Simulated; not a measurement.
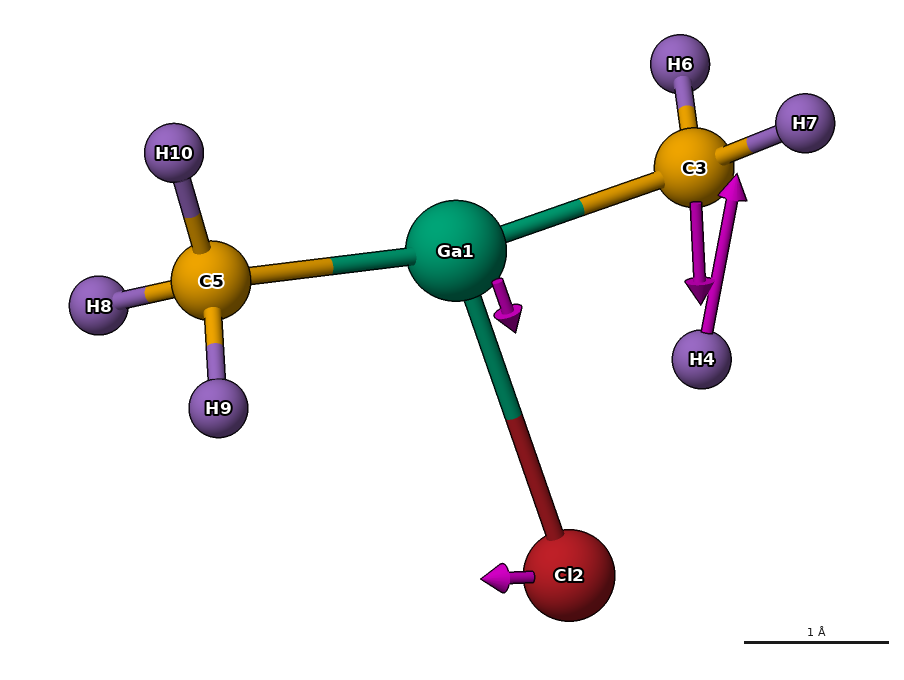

Arrows show the forces on the atoms, 0.3 Å of arrow for 1 eV/Å; forces under a tenth of the largest aren't drawn. Level of theory: PBE0-D4/def2-SVP.

Question: On which atom is the force largest, and how large is it?

Answer: On H4: 3.84 eV/Å.

List the force components in the frame of the picture (x right, y up, z towards the viewer), in eV/Å.

```tsv
atom	Fx	Fy	Fz
Ga1	0.44	−1.23	−0.58
Cl2	−1.22	−0.05	0.67
C3	0.12	−2.40	−0.70
H4	0.71	3.72	0.61
C5	0.02	0.02	0.00
H6	0.01	−0.02	0.03
H7	−0.03	−0.01	−0.03
H8	−0.01	−0.01	0.01
H9	−0.02	0.00	0.01
H10	−0.01	−0.01	0.00
```

The PBE0-D4/def2-SVP run behind this (10 atoms in its input) took 70 s (wall time) on 4 threads of Arm Neoverse V1. The host was shared with other jobs. The program was a development build.
